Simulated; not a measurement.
# Bands of WTeSe along high-symmetry lines

A single layer of WTeSe with a hexagonal cell, 3.5 Å from its lowest to its highest nuclei, with a = 3.344 Å in the plane. The plot shows bands taken from a PBEsol calculation by the program (a plane-wave cutoff of 420 eV and 6 × 6 × 1 k-points). Dots are the computed points. Zero is the top of the valence band.

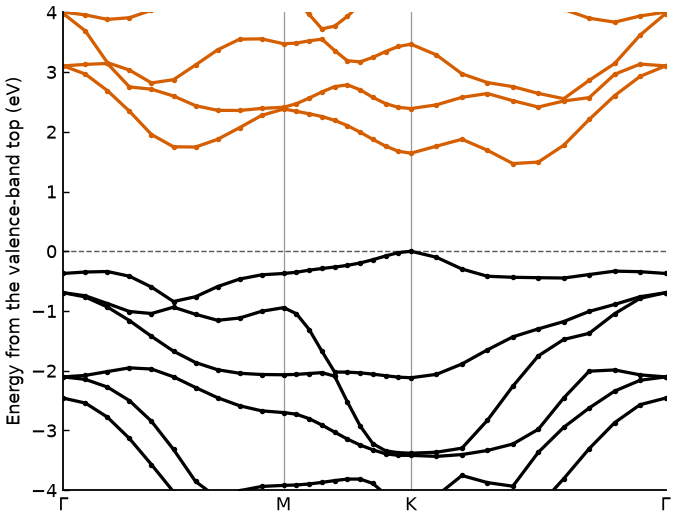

## Exercises

1. Where on the path is the highest filled state?
2. Where is the bottom of the conduction band?
3. Is the gap on this path direct, and how large is it?

## Answers

1. At K.
2. Between K and Γ (about 40 % of the way from K).
3. Indirect, 1.47 eV; the smallest vertical gap is 1.64 eV.

Gaps from PBEsol tend to fall short of measured ones, often by a third or more. Spin–orbit coupling is left out.

Run time: 6.7 s on 4 threads of Arm Neoverse V1, shared host (SCF and bands, PBEsol, TeWSe, 3 atoms, k-mesh 6×6×1, cutoff 420 eV).
